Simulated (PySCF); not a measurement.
**Run report: C3H5FGeN2, geometry relaxation**

System: C3H5FGeN2.
Method: PBE0-D3(BJ)/def2-SVP geometry optimisation from the GFN2-xTB point and Hessian, gas phase (PySCF 2.14.0).

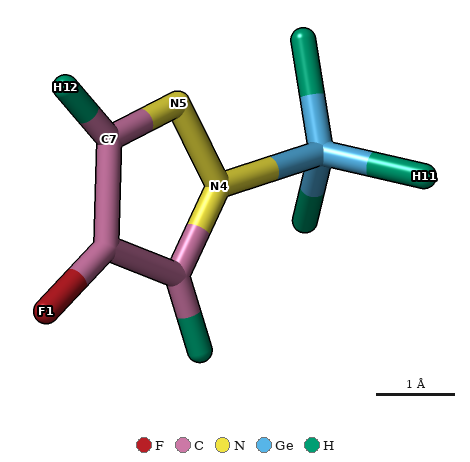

Fig. 1: The input geometry (stick view, seen at a tilt; atoms are numbered from 1 in the order of the input). Sticks mark near contacts.

## Input
```
{"job": {"xc": "PBE0", "basis": "def2-SVP", "kind": "refine"}, "charge": 0, "multiplicity": 1}
F      1.997514     1.658463    -0.121983
C      1.176667     0.780942     0.470922
C      0.835247    -0.469004     0.012503
N     -0.002360    -0.992877     0.931524
N     -0.206464    -0.134470     1.940338
Ge    -0.979394    -2.551120     1.072709
C      0.498665     0.947041     1.684274
H      1.121716    -1.004670    -0.870633
H     -0.076234    -3.666412     0.651716
H     -1.364479    -2.565259     2.501693
H     -2.141762    -2.446676     0.136919
H      0.507074     1.784897     2.351488
```

The first line tells a small driver script what to run in PySCF; the rest is the geometry in Å.

Machine: 1 CPU thread, shared host.

Run as:
```bash
OMP_NUM_THREADS=1 python <driver script> task.json out
```

## Log
```
step      E/eV     max force
  0    -65376.05348   1.0156
  1    -65376.15494   0.4397
  2    -65376.17494   0.1327
  3    -65376.17789   0.1644
  4    -65376.17698   0.2737
  5    -65376.11219   1.1337
  6    -65376.17915   0.2899
  7    -65376.17956   0.2374
  8    -65376.18065   0.0611
  9    -65376.18076   0.0138
```

## Trajectory as extended XYZ (Å, eV, eV/Å), 9 of the 10 frames kept, from step=0 to step=9
```
12
Properties=species:S:1:pos:R:3:forces:R:3 step=0 energy=-65376.05348
F     1.9975    1.6585   -0.1220   -0.4180  -0.4680   0.3030
C     1.1767    0.7809    0.4709    0.6340   0.5670  -0.5550
C     0.8352   -0.4690    0.0125    0.1630   0.0220  -0.2540
N    -0.0024   -0.9929    0.9315    0.1250   0.7720   0.5350
N    -0.2065   -0.1345    1.9403   -0.4260  -0.1460   0.5270
Ge   -0.9794   -2.5511    1.0727    0.0600  -0.0590  -0.2960
C     0.4987    0.9470    1.6843    0.0710  -0.2790  -0.3530
H     1.1217   -1.0047   -0.8706    0.2260  -0.2280  -0.5350
H    -0.0762   -3.6664    0.6517    0.4540  -0.6090  -0.1890
H    -1.3645   -2.5653    2.5017   -0.2590  -0.1340   0.8420
H    -2.1418   -2.4467    0.1369   -0.6290   0.0320  -0.4550
H     0.5071    1.7849    2.3515   -0.0010   0.5300   0.4300
12
Properties=species:S:1:pos:R:3:forces:R:3 step=1 energy=-65376.15494
F     2.0249    1.6345   -0.1229   -0.1960  -0.2120   0.1270
C     1.1911    0.7825    0.4679    0.2820   0.2450  -0.2320
C     0.8390   -0.4736    0.0285    0.0700   0.0160  -0.0890
N    -0.0186   -0.9638    0.9600    0.0080   0.2000   0.1820
N    -0.2271   -0.0873    1.9503   -0.2240  -0.0910   0.2540
Ge   -0.9828   -2.5607    1.0628    0.0290   0.0380  -0.0650
C     0.4987    0.9799    1.6739    0.0400  -0.0930  -0.1450
H     1.1345   -1.0281   -0.8503    0.0980  -0.1240  -0.2250
H    -0.0540   -3.6692    0.5875    0.1520  -0.1670  -0.0830
H    -1.3561   -2.6624    2.5238   -0.0720  -0.0780   0.2480
H    -2.1950   -2.4489    0.1487   -0.1930   0.0220  -0.1440
H     0.5114    1.8380    2.3312    0.0080   0.2430   0.1720
12
Properties=species:S:1:pos:R:3:forces:R:3 step=2 energy=-65376.17494
F     2.0378    1.6058   -0.1344   -0.0640  -0.0750   0.0490
C     1.1979    0.7750    0.4668    0.0540   0.0650  -0.0490
C     0.8427   -0.4905    0.0540    0.0050   0.0060   0.0140
N    -0.0312   -0.9494    0.9941    0.0650   0.1130   0.0250
N    -0.2483   -0.0492    1.9623   -0.0470  -0.0370   0.0360
Ge   -0.9839   -2.5592    1.0581   -0.0040  -0.0410   0.0840
C     0.4917    1.0067    1.6633    0.0170  -0.0510  -0.0700
H     1.1460   -1.0737   -0.8107    0.0280  -0.0210  -0.0400
H    -0.0346   -3.6317    0.5066    0.0010  -0.0060  -0.0120
H    -1.3371   -2.7603    2.5316    0.0150  -0.0150  -0.0400
H    -2.2226   -2.4199    0.1688   -0.0640   0.0040  -0.0350
H     0.5078    1.8871    2.3009   -0.0060   0.0580   0.0370
12
Properties=species:S:1:pos:R:3:forces:R:3 step=3 energy=-65376.17789
F     2.0457    1.6022   -0.1261    0.0130   0.0120  -0.0030
C     1.2036    0.7737    0.4690   -0.0280  -0.0190   0.0350
C     0.8779   -0.5057    0.0717    0.0040   0.0270   0.0230
N    -0.0101   -0.9576    1.0026   -0.0490  -0.0050   0.0500
N    -0.2667   -0.0422    1.9487    0.0300  -0.0500  -0.0790
Ge   -0.9877   -2.5578    1.0588   -0.0540  -0.0540   0.0210
C     0.4656    1.0185    1.6455    0.0340   0.0090  -0.0430
H     1.2120   -1.1013   -0.7767   -0.0150   0.0310   0.0560
H    -0.0772   -3.6288    0.4214   -0.0880   0.1040   0.0480
H    -1.2741   -2.8091    2.5466    0.0330   0.0030  -0.1610
H    -2.2770   -2.3646    0.2318    0.1220  -0.0260   0.0880
H     0.4543    1.9135    2.2681   -0.0010  -0.0310  -0.0340
12
Properties=species:S:1:pos:R:3:forces:R:3 step=4 energy=-65376.17698
F     2.0359    1.5988   -0.1367    0.1540   0.1530  -0.1090
C     1.2012    0.7755    0.4654   -0.1380  -0.1680   0.1140
C     0.8705   -0.5048    0.0760    0.0010   0.0030   0.0010
N    -0.0094   -0.9517    1.0179   -0.1080  -0.2410  -0.0720
N    -0.2572   -0.0370    1.9626    0.0880   0.0860  -0.0790
Ge   -0.9890   -2.5588    1.0589    0.0130   0.1080  -0.0670
C     0.4759    1.0223    1.6471   -0.0550   0.1100   0.1310
H     1.1973   -1.1027   -0.7749   -0.0350   0.0380   0.0890
H    -0.0692   -3.6185    0.4340   -0.0060   0.0190  -0.0080
H    -1.2961   -2.8256    2.5291    0.0070   0.0030   0.0280
H    -2.2655   -2.3794    0.2152    0.0800   0.0130   0.0580
H     0.4718    1.9228    2.2670   -0.0030  -0.1230  -0.0860
12
Properties=species:S:1:pos:R:3:forces:R:3 step=6 energy=-65376.17915
F     2.0407    1.6048   -0.1342   -0.1290  -0.1570   0.1050
C     1.2014    0.7709    0.4701    0.1710   0.1960  -0.1280
C     0.8814   -0.5103    0.0802   -0.0160  -0.0300   0.0150
N    -0.0064   -0.9640    1.0107    0.0860   0.2530   0.0540
N    -0.2635   -0.0405    1.9489   -0.1110  -0.1130   0.0580
Ge   -0.9877   -2.5550    1.0577   -0.0250  -0.0800   0.0550
C     0.4633    1.0217    1.6430    0.0320  -0.1570  -0.1390
H     1.2186   -1.1091   -0.7609    0.0260  -0.0170  -0.0410
H    -0.0880   -3.6170    0.4091   -0.0050   0.0100  -0.0070
H    -1.2709   -2.8247    2.5351    0.0160  -0.0100  -0.0240
H    -2.2714   -2.3529    0.2445   -0.0340   0.0050  -0.0150
H     0.4488    1.9169    2.2571   -0.0120   0.0990   0.0670
12
Properties=species:S:1:pos:R:3:forces:R:3 step=7 energy=-65376.17956
F     2.0390    1.6000   -0.1316    0.1270   0.1190  -0.0780
C     1.2035    0.7737    0.4672   -0.1420  -0.1660   0.0930
C     0.8783   -0.5082    0.0775    0.0250   0.0140  -0.0210
N    -0.0076   -0.9569    1.0109   -0.0620  -0.1820  -0.0420
N    -0.2653   -0.0426    1.9519    0.0690   0.1010  -0.0340
Ge   -0.9882   -2.5574    1.0607    0.0200   0.0660  -0.0490
C     0.4669    1.0180    1.6421   -0.0390   0.1360   0.1250
H     1.2123   -1.1066   -0.7680   -0.0110   0.0090   0.0330
H    -0.0818   -3.6165    0.4181   -0.0010  -0.0040  -0.0110
H    -1.2758   -2.8224    2.5349    0.0040  -0.0140   0.0250
H    -2.2683   -2.3570    0.2359    0.0060  -0.0080   0.0200
H     0.4532    1.9167    2.2618    0.0030  -0.0720  -0.0610
12
Properties=species:S:1:pos:R:3:forces:R:3 step=8 energy=-65376.18065
F     2.0406    1.6014   -0.1342   -0.0310  -0.0410   0.0330
C     1.2018    0.7722    0.4683    0.0330   0.0240  -0.0260
C     0.8786   -0.5096    0.0793    0.0070   0.0180   0.0040
N    -0.0077   -0.9603    1.0117    0.0130   0.0550   0.0200
N    -0.2641   -0.0409    1.9514   -0.0290  -0.0190   0.0130
Ge   -0.9880   -2.5554    1.0592    0.0000  -0.0330   0.0250
C     0.4652    1.0202    1.6430    0.0150  -0.0150  -0.0360
H     1.2127   -1.1079   -0.7640    0.0150  -0.0160  -0.0190
H    -0.0827   -3.6150    0.4145   -0.0060   0.0050  -0.0090
H    -1.2749   -2.8265    2.5353    0.0130  -0.0030  -0.0210
H    -2.2678   -2.3545    0.2379   -0.0240  -0.0010   0.0000
H     0.4524    1.9172    2.2591   -0.0070   0.0240   0.0140
12
Properties=species:S:1:pos:R:3:forces:R:3 step=9 energy=-65376.18076
F     2.0392    1.6015   -0.1339    0.0080  -0.0050   0.0050
C     1.2020    0.7723    0.4680    0.0010   0.0030   0.0020
C     0.8791   -0.5093    0.0790    0.0030  -0.0050  -0.0010
N    -0.0069   -0.9599    1.0122   -0.0020   0.0020   0.0000
N    -0.2640   -0.0413    1.9519   -0.0040   0.0080  -0.0020
Ge   -0.9878   -2.5562    1.0594   -0.0020   0.0030  -0.0040
C     0.4655    1.0200    1.6427   -0.0030   0.0010   0.0000
H     1.2136   -1.1084   -0.7646    0.0050  -0.0010   0.0020
H    -0.0833   -3.6159    0.4147   -0.0030   0.0010  -0.0100
H    -1.2750   -2.8249    2.5345    0.0090  -0.0100   0.0030
H    -2.2684   -2.3544    0.2378   -0.0090  -0.0030   0.0080
H     0.4522    1.9172    2.2597   -0.0040   0.0070  -0.0030
```

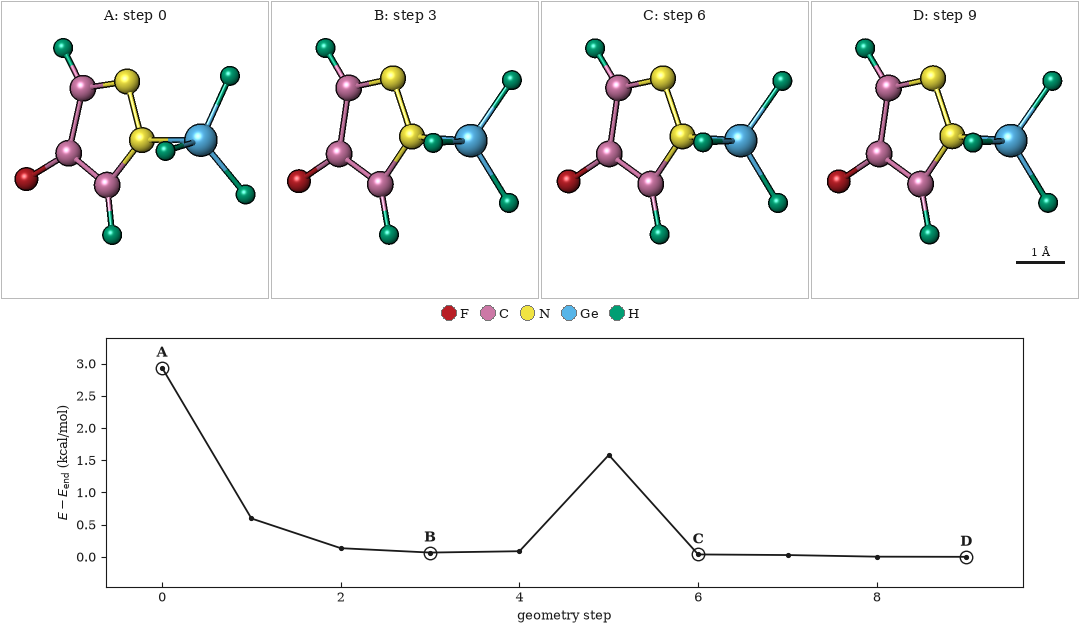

Fig. 2: Frames of the relaxation (ball-and-stick view, seen at a tilt) above the curves, on which the letters mark them (steps are counted from 0).

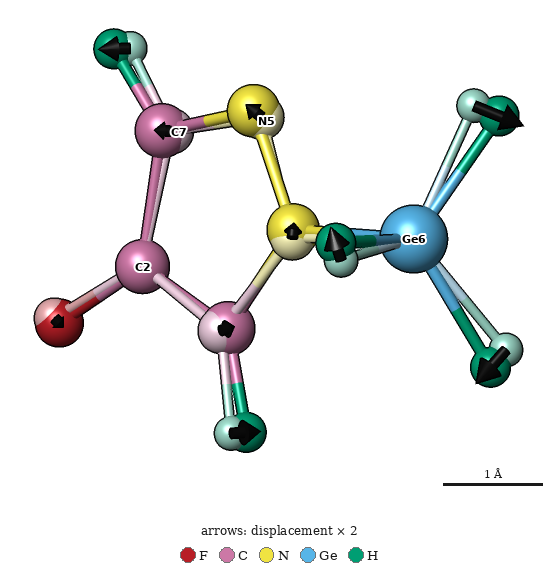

Fig. 3: Start (faint) and end (solid) with the displacements as black arrows, magnified 2 times (ball-and-stick view, seen at a tilt). The two geometries are laid on each other by the best rigid fit. The largest move after the best rigid fit is that of H10, 0.28 Å. By element the largest moves are H 0.28 Å, N 0.11 Å, C 0.09 Å, F 0.07 Å, Ge 0.02 Å. Among the contacts that change: Ge6–H10 1.480 → 1.527 Å, Ge6–H9 1.496 → 1.535 Å, Ge6–H11 1.496 → 1.535 Å, N4–Ge6 1.845 → 1.874 Å. Among the angles that change: C3–N4–Ge6 135.1° → 129.7°, N5–N4–Ge6 113.8° → 117.8°, N4–Ge6–H10 102.7° → 105.8°. The energy falls by 2.94 kcal/mol in 9 geometry steps. Largest force component: 0.84 eV/Å at the start, 0.01 eV/Å at the end. (Atoms are counted from 1 in the order of the input.)

## Summary

| quantity | value |
| --- | --- |
| outcome | converged |
| total energy | −2402.530349 hartree |
| wall time | 1.8 min |
| peak memory | 0.66 GiB |

Hardware: one thread of Arm Neoverse V2. The machine was shared with other jobs.
